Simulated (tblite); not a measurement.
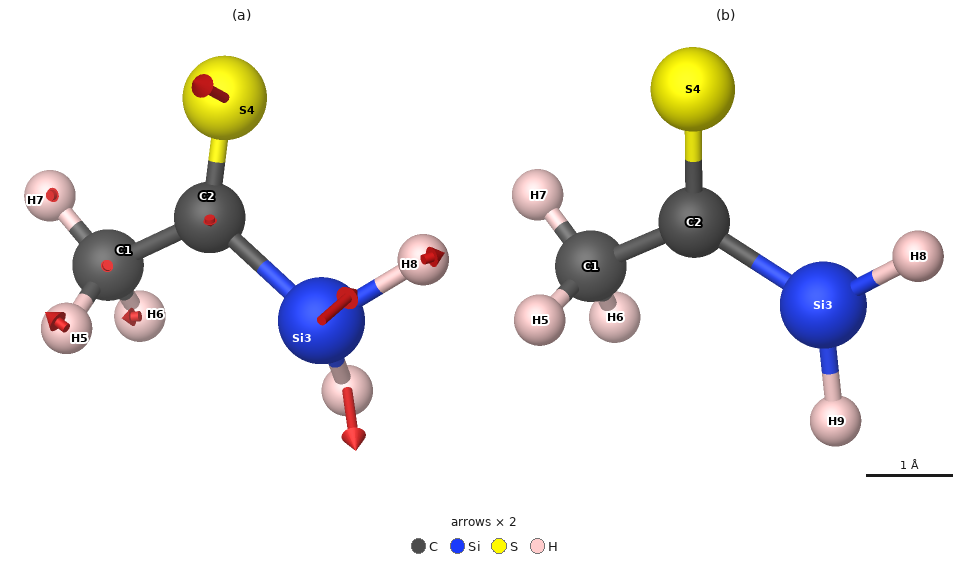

The structure of C2H5SSi (multiplicity 2) before (left) and after (right) a relaxation, at one scale. The red arrows give the displacements, magnified 2 times.

The picture is a ball-and-stick view, seen at a tilt.

These are results of GFN2-xTB geometry optimisation, gas phase in tblite 0.8.0, not measurements. 

> Summarise the run.

The energy falls by 1.626 eV in 58 geometry steps. H9 moves most after the best rigid fit: 0.49 Å. Largest moves by element: H 0.49 Å, Si 0.44 Å, S 0.41 Å, C 0.07 Å. Some distances before and after: C2–S4 1.434 → 1.684 Å, C2–Si3 1.865 → 1.811 Å, Si3–H9 1.487 → 1.456 Å, C1–H5 1.119 → 1.092 Å. Among the angles between lasting bonds that change: C2–Si3–H9 104.6° → 121.9°, C2–Si3–H8 110.5° → 119.8°, H8–Si3–H9 111.3° → 118.3°. Cost: 0.24 s on 1 thread of Arm Neoverse V1 (shared host).
